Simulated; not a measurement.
# TiO2 (model cell, started as CdI2 type): a soft mode frozen in, part 2 of 2

Which phase does TiO2 (model cell, started as CdI2 type) fall into along its unstable mode, and how much energy does it gain?

DFT r2SCAN, scalar-relativistic, plane waves, PAW.

So far, highest frequency on the path or at a solved wavevector (cm⁻¹): step 2 (the dispersion) 751. Also lowest frequency on the path (cm⁻¹): step 2 -123.

The structure was built from a prototype and need not be the compound's stable phase.

## 5. Energy along the mode, all amplitudes (two of the runs are shown above)

An imaginary frequency means negative curvature, so the energy should fall and then rise again as anharmonic terms take over.

This step gave:

```yaml
depth_at_the_lowest_point_sampled: 5.004 meV/atom
largest_atomic_shift_at_that_point: 0.22 Å
```

The energy from the parent by largest atomic shift:

| largest atomic shift (Å) | energy from the parent (meV/atom) |
| --- | --- |
| 0.000 | 0 |
| 0.040 | -0.465 |
| 0.080 | -1.72 |
| 0.140 | -4.14 |
| 0.220 | -5.00 |
| 0.320 | 5.53 |

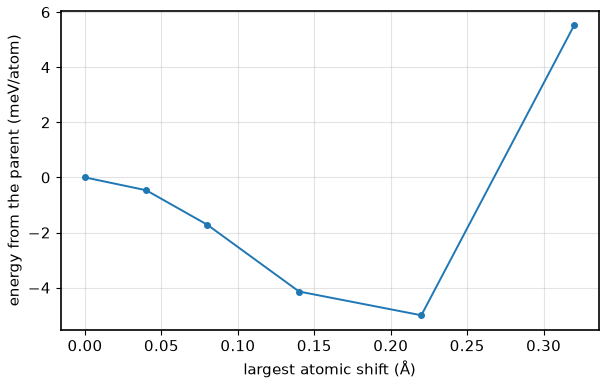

Energy from the parent, plotted against largest atomic shift.

Displacement at unit largest shift by atom:

| atom | x (Å) | y (Å) | z (Å) | size |
| --- | --- | --- | --- | --- |
| Ti1 | 0.00 | 0.00 | -1.00 | 1.00 |
| Ti2 | 0.00 | 0.00 | 1.00 | 1.00 |
| Ti3 | 0.00 | 0.00 | 0.00 | 0.00 |
| O4 | 0.01 | -0.02 | 0.00 | 0.03 |
| O5 | -0.03 | 0.00 | 0.00 | 0.03 |
| O6 | 0.01 | 0.02 | 0.00 | 0.03 |
| O7 | 0.03 | 0.00 | 0.00 | 0.03 |
| O8 | -0.01 | 0.02 | 0.00 | 0.03 |
| O9 | -0.01 | -0.02 | 0.00 | 0.03 |

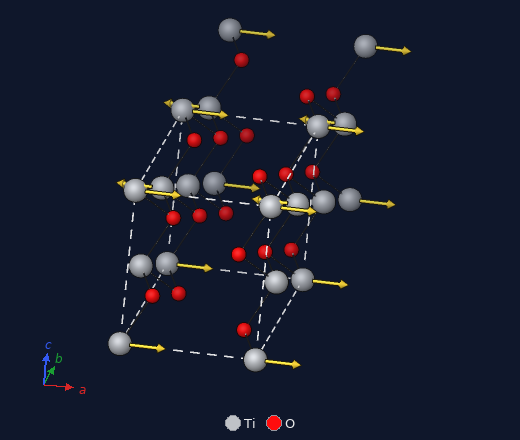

Displacement at unit largest shift as arrows, the longest 1 Å. 1×2×1 cells are drawn. Some periodic images of atoms are drawn too.

The lowest of the steps tried is at 0.22 Å, 5.00 meV/atom below the parent; the bottom of the well need not coincide with a step.

## 6. Relaxation from the frozen mode

Starting from the lowest point found, all atoms and the cell are let go, so that strain and other modes of the same symmetry can join in.

input.yaml reads:

```yaml
crystal:
  lattice:
    - [0.0, 0.0, 4.7603657471]
    - [4.4607328738, 2.5753994198, 0.0]
    - [5.1145e-06, 5.1508076981, 0.0]
  atoms:
    - { symbol: Ti, position: [-0.0462149363, 0.6666669901, 0.6666663432] }
    - { symbol: Ti, position: [0.0462149339, -3.235e-07, 3.235e-07] }
    - { symbol: Ti, position: [2.4e-09, 0.3333333333, 0.3333333333] }
    - { symbol: O, position: [0.2005694805, 0.000664483, 0.3320044613] }
    - { symbol: O, position: [0.2005697571, 0.3320044613, 0.6673311496] }
    - { symbol: O, position: [0.2005696188, 0.667331152, 1.0006643408] }
    - { symbol: O, position: [0.7994302429, 0.3346622053, 0.9993355893] }
    - { symbol: O, position: [0.7994305195, 0.6660021837, 0.3346622053] }
    - { symbol: O, position: [0.7994303812, -0.0006644132, 0.6660022536] }
kpoints:
  mp_grid: { grid: [4, 6, 6] }
hamiltonian:
  xc: r2scan
scf:
  occupations: { method: fixed }
output:
  forces: true
  stress: true
  eigenvalues: true
  write_density: true
  write_potential: true
  elf: true
  volumetric_format: npy
relax:
  adjacent_minimum: "off"
  f_tol: 0.002
  max_steps: 120
  cell: { stress_tol: 0.03 }
```

The run is started by

```bash
$ dft run input.yaml --threads 4 --pin off --max-ram 7168MiB --backend cpu --events-out ev --progress --plain --runs-dir out
```

Numbers of over 12 decimals in the logs are rounded to 6 here.

Output:

```text
[...]
Crystal: 9 atoms, lattice volume = 109.376 Å³
Basis set: ecut = 500 eV, 2801 PW (Γ), exchange–correlation on 144×160×160 points (64 copies of the dense FFT grid, shifted against one another)
Bands: 45, of which v1, the nominal top of the filled ones, is band 36 counted from 1 (35 counted from 0)
Symmetry: 6 space group operations
[...]
k-points: 30 of 144
[...]
SCF iter   1: F=—  HF=-10937.421587 eV  |F-HF|=—  |Δ(HF+E_count)|=         —  Δρ=2.57e-2  dr2=9.05e-1  dr2_τ=6.04e-1  ethr=1.77e-3  ⟨swp⟩=4.2  Hψ=4660  notcnv=0  defer=182
[...]
SCF iter   9: F=-10937.496818 eV  HF=-10937.496818 eV  |F-HF|=1.87e-9  |Δ(HF+E_count)|=   3.39e-8  Δρ=2.29e-6  dr2=6.60e-9  dr2_τ=3.35e-10  ethr=1.39e-10  ⟨swp⟩=15.8  Hψ=10174  notcnv=0
SCF 1 converged in 9 iterations: F = -10937.496818 eV  dr2 = 6.60e-9
[...]
relax step   1: F+E_penalty+E_count = -10937.49681846 eV  Δ(F+E_penalty+E_count) = +0.000e0 eV  max|allowed force component| = 2.598e-1 eV/Å  Δτ_max = 0.0000 Å  P = +1.404 GPa  Ω = 109.376 Å³  (9 SCF iters, dr2 threshold 1.00e-7 eV, accepted)
Crystal: 9 atoms, lattice volume = 109.123 Å³
Basis set: ecut = 500 eV, 2777 PW (Γ), exchange–correlation on 144×160×160 points (64 copies of the dense FFT grid, shifted against one another)
[...]
iter 1 solved again at ethr=3.17e-6 eV; its pass at ethr=3.10e-3 eV (dr2=2.28e-3 eV) is discarded
[...]
SCF iter   6: F=-10937.508651 eV  HF=-10937.508652 eV  |F-HF|=2.68e-7  |Δ(HF+E_count)|=   4.68e-7  Δρ=2.30e-5  dr2=6.35e-7  dr2_τ=6.53e-8  ethr=1.25e-9  ⟨swp⟩=8.6  Hψ=10009  notcnv=0
SCF 2 converged in 6 iterations: F = -10937.508651 eV  dr2 = 6.35e-7
relax step   2: F+E_penalty+E_count = -10937.50865139 eV  Δ(F+E_penalty+E_count) = -1.183e-2 eV  max|allowed force component| = 1.134e-1 eV/Å  Δτ_max = 0.0127 Å  P = +0.512 GPa  Ω = 109.123 Å³  energy of the carried Pulay correction = +1.579e-4 eV  (6 SCF iters, dr2 threshold 9.00e-7 eV, accepted)
Crystal: 9 atoms, lattice volume = 109.356 Å³
[...]
SCF iter   6: F=-10937.511341 eV  HF=-10937.511341 eV  |F-HF|=1.39e-7  |Δ(HF+E_count)|=   1.71e-6  Δρ=1.56e-5  dr2=3.44e-7  dr2_τ=2.66e-8  ethr=1.25e-9  ⟨swp⟩=17.5  Hψ=12739  notcnv=0
SCF 3 converged in 6 iterations: F = -10937.511341 eV  dr2 = 3.44e-7
relax step   3: F+E_penalty+E_count = -10937.51134071 eV  Δ(F+E_penalty+E_count) = -2.689e-3 eV  max|allowed force component| = 4.050e-2 eV/Å  Δτ_max = 0.0094 Å  P = -0.185 GPa  Ω = 109.356 Å³  energy of the carried Pulay correction = +1.253e-5 eV  (6 SCF iters, dr2 threshold 9.00e-7 eV, accepted)
[...]
relax step   4: F+E_penalty+E_count = -10937.51176730 eV  Δ(F+E_penalty+E_count) = -4.266e-4 eV  max|allowed force component| = 3.381e-2 eV/Å  Δτ_max = 0.0024 Å  P = -0.020 GPa  Ω = 109.109 Å³  energy of the carried Pulay correction = +1.666e-4 eV  (6 SCF iters, dr2 threshold 1.51e-7 eV, accepted)
[...]
relax step   5: F+E_penalty+E_count = -10937.51168958 eV  Δ(F+E_penalty+E_count) = +7.773e-5 eV  max|allowed force component| = 1.813e-2 eV/Å  Δτ_max = 0.0114 Å  P = -0.166 GPa  Ω = 109.465 Å³  energy of the carried Pulay correction = -5.559e-5 eV  (7 SCF iters, dr2 threshold 7.15e-8 eV, accepted)
[...]
relax step   6: F+E_penalty+E_count = -10937.51199842 eV  Δ(F+E_penalty+E_count) = -3.088e-4 eV  max|allowed force component| = 2.239e-3 eV/Å  Δτ_max = 0.0031 Å  P = +0.022 GPa  Ω = 109.183 Å³  energy of the carried Pulay correction = +1.204e-4 eV  (7 SCF iters, dr2 threshold 1.02e-7 eV, accepted)
[...]
relax step   7: F+E_penalty+E_count = -10937.51205530 eV  Δ(F+E_penalty+E_count) = -5.688e-5 eV  max|allowed force component| = 2.516e-5 eV/Å  Δτ_max = 0.0008 Å  P = -0.001 GPa  Ω = 109.106 Å³  energy of the carried Pulay correction = +1.686e-4 eV  (7 SCF iters, dr2 threshold 3.25e-9 eV, accepted)
[...]
SCF iter   1: F=—  HF=-10937.511893 eV  |F-HF|=—  |Δ(HF+E_count)|=         —  Δρ=8.00e-6  dr2=7.06e-9  dr2_τ=4.35e-8  ethr=6.08e-8  ⟨swp⟩=4.0  Hψ=8254  notcnv=0  defer=208
eigensolver tolerance schedule: the retry pair's looser diagonalisation over-reported the residual by 6202.06 of it (diagonalisation noise at 0.14 of the residual, at the tolerance the schedule requests for it); recorded, not acted on — ethr = c·dr2/N_el stays at c = 1.0e-1
[...]
SCF iter   2: F=—  HF=-10937.511895 eV  |F-HF|=—  |Δ(HF+E_count)|=   1.91e-6  Δρ=4.28e-6  dr2=2.00e-9  dr2_τ=2.75e-9  ethr=9.81e-12  ⟨swp⟩=3.2  Hψ=2906  notcnv=0  defer=168
[...]
SCF iter   4: F=-10937.511895 eV  HF=-10937.511895 eV  |F-HF|=1.27e-11  |Δ(HF+E_count)|=  4.37e-11  Δρ=2.31e-7  dr2=2.95e-11  dr2_τ=5.53e-12  ethr=1.00e-12  ⟨swp⟩=11.2  Hψ=7856  notcnv=0
SCF 8 converged in 4 iterations: F = -10937.511895 eV  dr2 = 2.95e-11
relax step   8: F+E_penalty+E_count = -10937.51189537 eV  Δ(F+E_penalty+E_count) = +1.599e-4 eV  max|allowed force component| = 4.658e-5 eV/Å  Δτ_max = 0.0000 Å  P = -0.003 GPa  Ω = 109.106 Å³  stress off target by 3.60e-3 GPa  SCF on the basis re-selected at this cell (its energy is not comparable with the rows above)  (4 SCF iters)
basis re-selected at this cell: Δ(F+E_penalty+E_count) = +1.599e-4 eV, ΔP = -0.001 GPa vs the last step (what re-selecting the basis moved, of the pressure what is left beyond the Pulay correction that the steps carried, after the strain that the cell walked since its last selection, with what the two solves' SCF thresholds leave and, on support functions, any second-order correction that the steps lacked; it is no m [...]
SCF converged after 4 iterations
Free energy (F): -10937.511895 eV
[...]
Internal energy: -10937.511895 eV  (E = F + TS)
E sigma→0 (E₀):  -10937.511895 eV
Fermi energy:    5.750663 eV
[...]
--- Forces (eV/Å), atoms counted from 1 ---
  atom   1  Ti     0.00000000     0.00000000     0.00004658
  atom   2  Ti     0.00000000    -0.00000000    -0.00004658
  atom   3  Ti     0.00000000     0.00000000    -0.00000000
  atom   4  O     -0.00003518     0.00001011     0.00002819
  atom   5  O      0.00002634     0.00002541     0.00002819
  atom   6  O      0.00000883    -0.00003552     0.00002819
  atom   7  O     -0.00002634    -0.00002541    -0.00002819
  atom   8  O      0.00003518    -0.00001011    -0.00002819
  atom   9  O     -0.00000883     0.00003552    -0.00002819
  max |Σ_I F_I| component: 2.91e-19 eV/Å
--- Stress (GPa, compression-positive) ---
       -0.002110      -0.000000      -0.000000
        0.000000      -0.002110      -0.000000
       -0.000000       0.000000      -0.003603
  P = ⅓ Tr σ = -0.0026 GPa (-0.026 kbar)
--- Band table (eV; the first three rows and the last of 30) ---
  k-point 0: bands = [... 32 lower, 4.6228, 5.4071, 5.4071, 5.5108, 8.9949, 8.9949, 9.0905, 9.2978, ... 5 higher]
  k-point 1: bands = [... 32 lower, 4.7998, 5.0729, 5.2263, 5.6039, 9.1039, 9.1865, 9.2093, 9.3951, ... 5 higher]
  k-point 2: bands = [... 32 lower, 4.7056, 4.7876, 5.2821, 5.7507, 9.2381, 9.4608, 9.4983, 9.6018, ... 5 higher]
  k-point 29: bands = [... 32 lower, 4.5412, 5.3951, 5.3951, 5.4798, 9.3848, 9.3848, 9.4157, 9.7926, ... 5 higher]
--- Relaxed structure (7 steps of the walk, 7 accepted, 1 SCFs on fresh bases) ---
  F+E_penalty+E_count = -10937.51189537 eV   max|allowed force component| = 4.658e-5 eV/Å   (the final SCF, on the basis selected at the relaxed cell)
  cell:  # Å, volume = 109.1060 Å³
    - [0, 0, 4.752419]
    - [4.458948, 2.574369, 0]
    - [5.112432732465554e-6, 5.148747, 0]
  atoms:
    - { symbol: Ti, position: [-0.048200, 0.666667, 0.666667] }
    - { symbol: Ti, position: [0.048200, 6.323159686436638e-18, -2.563313362608665e-17] }
    - { symbol: Ti, position: [1.535209358216363e-17, 0.333333, 0.333333] }
    - { symbol: O, position: [0.201962, -0.000978913, 0.336563] }
    - { symbol: O, position: [0.201962, 0.336563, 0.664416] }
    - { symbol: O, position: [0.201962, 0.664416, 0.999021] }
    - { symbol: O, position: [0.798038, 0.330104, 1.002250] }
    - { symbol: O, position: [0.798038, 0.667646, 0.330104] }
    - { symbol: O, position: [0.798038, 0.00225043, 0.667646] }
```

Run time: 48 s. Hardware: 4 threads of Arm Neoverse V2, shared host; peak memory 0.77 GiB.

Relaxation path:

| step | energy less that of the first step (eV) | largest force component (eV/Å) | pressure (GPa) | volume (Å³) |
| --- | --- | --- | --- | --- |
| 1 | 0.0000 | 0.2598 | 1.40 | 109.38 |
| 2 | -0.0118 | 0.1134 | 0.51 | 109.12 |
| 3 | -0.0145 | 0.0405 | -0.18 | 109.36 |
| 4 | -0.0149 | 0.0338 | -0.02 | 109.11 |
| 5 | -0.0149 | 0.0181 | -0.17 | 109.47 |
| 6 | -0.0152 | 0.0022 | 0.02 | 109.18 |
| 7 | -0.0152 | 0.0000 | 0.00 | 109.11 |
| 8* | -0.0151 | 0.0000 | 0.00 | 109.11 |

Relaxation steps marked * repeat the geometry before them on a plane-wave basis chosen anew for their cell, so energy and pressure can jump there.

The run keeps the 6 symmetry operations that it works with, so distortions that break them were not tested.

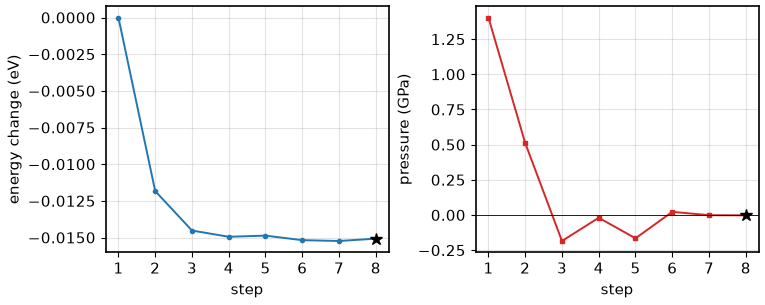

Energy and pressure along the relaxation. Stars mark steps on a basis chosen anew.

| cell as run | before | after | change |
| --- | --- | --- | --- |
| a (Å) | 4.760 | 4.752 | -0.2 % |
| b (Å) | 5.151 | 5.149 | -0.0 % |
| c (Å) | 5.151 | 5.149 | -0.0 % |
| volume (Å³/atom) | 12.15 | 12.12 | -0.2 % |

The atoms that moved most (Å, as changes of fractional coordinates times the final cell):

| atom | dx | dy | dz | length |
| --- | --- | --- | --- | --- |
| O8 | 0.007 | -0.019 | -0.007 | 0.022 |
| O4 | -0.007 | 0.019 | 0.007 | 0.022 |
| O6 | -0.013 | -0.016 | 0.007 | 0.022 |
| O5 | 0.020 | -0.003 | 0.007 | 0.022 |
| O9 | 0.013 | 0.016 | -0.007 | 0.022 |
| O7 | -0.020 | 0.003 | -0.007 | 0.022 |
| Ti2 | 0.000 | 0.000 | 0.009 | 0.009 |
| Ti1 | 0.000 | 0.000 | -0.009 | 0.009 |

Final coordinates:

```cif
data_structure
_symmetry_space_group_name_H-M 'P 1'
_symmetry_Int_Tables_number 1
_cell_length_a 4.7524
_cell_length_b 5.1487
_cell_length_c 5.1487
_cell_angle_alpha 60.000
_cell_angle_beta 90.000
_cell_angle_gamma 90.000
_cell_volume 109.11
loop_
_atom_site_label
_atom_site_type_symbol
_atom_site_fract_x
_atom_site_fract_y
_atom_site_fract_z
_atom_site_occupancy
Ti1 Ti 0.95180 0.66667 0.66667 1
Ti2 Ti 0.04820 0.00000 0.00000 1
Ti3 Ti 0.00000 0.33333 0.33333 1
O4 O 0.20196 0.99902 0.33656 1
O5 O 0.20196 0.33656 0.66442 1
O6 O 0.20196 0.66442 0.99902 1
O7 O 0.79804 0.33010 0.00225 1
O8 O 0.79804 0.66765 0.33010 1
O9 O 0.79804 0.00225 0.66765 1
```

Numbers from this step:

- pressure: -0.002608 GPa
- gap on the k-mesh: 3.221 eV
- volume per atom: 12.12 Å³

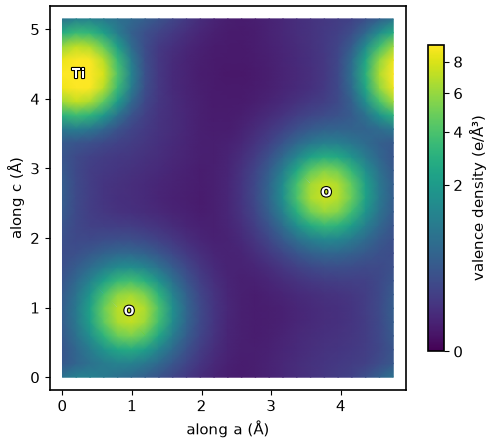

Valence density in the ac plane at fractional y = 0.000, with atoms of Ti and O within 0.2 Å of it. It is the smooth field of the valence electrons, not physical close to the nuclei. The map starts off the cell's origin, so that atoms lie inside it. The colour scale is stretched toward low values.

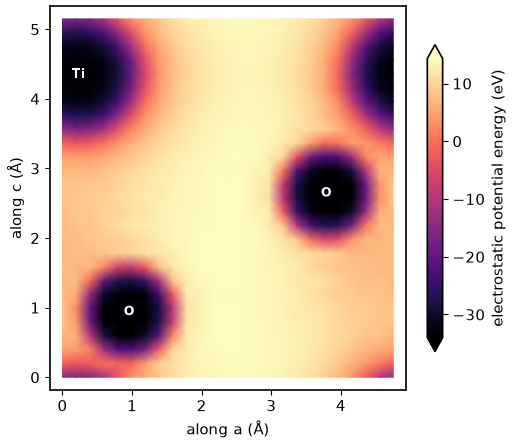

Electrostatic potential energy in the ac plane at fractional y = 0.000, with atoms of Ti and O within 0.2 Å of it. With pseudopotentials it is smooth inside the atoms' cores, unlike the true potential. The map starts off the cell's origin, so that atoms lie inside it.

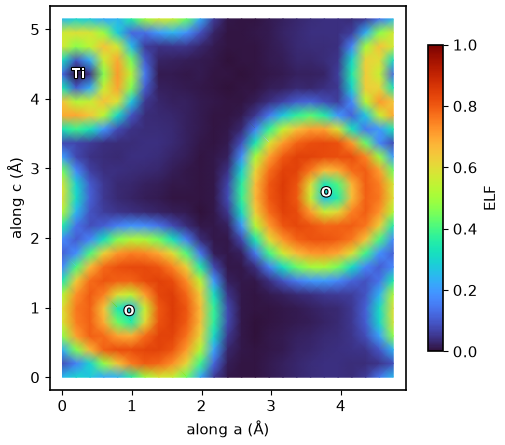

ELF in the ac plane at fractional y = 0.000, with atoms of Ti and O within 0.2 Å of it. It is the smooth field of the valence electrons, not physical close to the nuclei. The map starts off the cell's origin, so that atoms lie inside it.

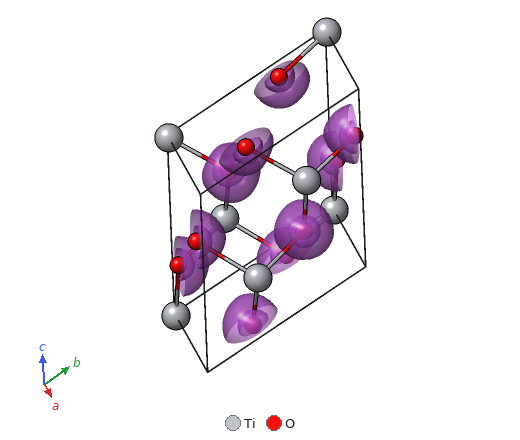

Surface of ELF = 0.77.

The distorted start has space group P-3; the relaxation ends in P-3.

## 7. The phases reached

The phases reached along the modes that were followed are set side by side.

Energies are those of the first relaxation, on the mesh of the frozen mode; space group, volume and gap are those of the last relaxation. Phases, by row:

| mode frozen in | space group | energy from parent (meV/atom) | volume (Å³/atom) | gap on mesh (eV) | lowest zone-centre optical mode (cm⁻¹) | largest shift (Å) |
| --- | --- | --- | --- | --- | --- | --- |
| parent | P-3m1 | 0 | 12.15 | 2.972 | – | – |
| q = (0.333, 0.333, 0), 123i cm⁻¹ | P-3 | -6.68 | 12.12 | 3.221 | – | 0.229 |

## 8. Summary of results

```yaml
unstable_mode_of_the_parent: q = (0.333, 0.333, 0), 124i cm⁻¹
depth_at_the_lowest_point_sampled: 5.00 meV/atom
largest_atomic_shift_at_that_point: 0.22 Å
space_group_reached_within_0p01_a: P-3
energy_gained_over_the_parent_first_relaxation_on_the_mesh_of_the_frozen_mode: 6.68 meV/atom
volume_per_atom_phase_reached: 12.1 Å³
gap_on_the_k_mesh_phase_reached: 3.22 eV
```

In words: Along this mode the structure falls into P-3, 6.68 meV/atom below the parent. At the parent's cell the well is 5.004 meV/atom deep on the steps tried, with its lowest point at a shift of 0.22 Å. Relaxing atoms and cell changes the gain by +1.68 meV/atom against the lowest step (energies at zero smearing). The modes of the phase reached were not computed on this path. Each path keeps the symmetry of its pattern, so a lower phase may lie along a pattern not tried. The q mesh stands for a supercell only 8.9 Å across, so branches between the solved wavevectors are rough. The program warns that the interpolation holds no quadrupole term, so branches close to Γ can be off in this crystal. The starting cell was built on a prototype and not taken from a measurement, so the phase need not exist.

[Logs are printed without paths, hosts, clocks, repeated set-up lines and the standing remarks that a program may print on its own settings, such as how far it seeks lower states.]

[Hosts, paths, dates, database ids (printed as entryN), source tags and the programs' standing remarks are cut or masked in the printed files.]
